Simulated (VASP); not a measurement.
# Band structure of 1T-ZrS₂ monolayer

1T-ZrS₂ monolayer; a = 3.642 Å in the plane. These bands were taken from a PBE calculation with spin–orbit coupling by VASP (a plane-wave cutoff of 350 eV and 9 × 9 × 1 k-points). Dots are the computed points. Zero is the top of the valence band.

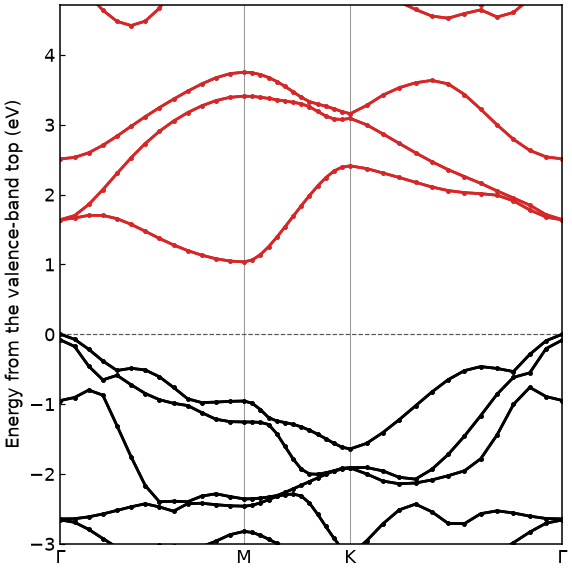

On the lines shown, the highest filled state is at Γ, the lowest empty one at M. That makes an indirect gap of 1.04 eV. Vertical transitions start at 1.64 eV, at Γ. PBE as a rule gives too small a gap, so the measured one is probably larger.

Cost of the run (VASP, SCF and bands, PBE+D3(BJ), spin-orbit, ZrS2, 3 atoms, k-mesh 9×9×1, cutoff 350 eV): 94 s of wall time on 4 MPI ranks of AMD EPYC 7R43 (Zen 3), shared host.
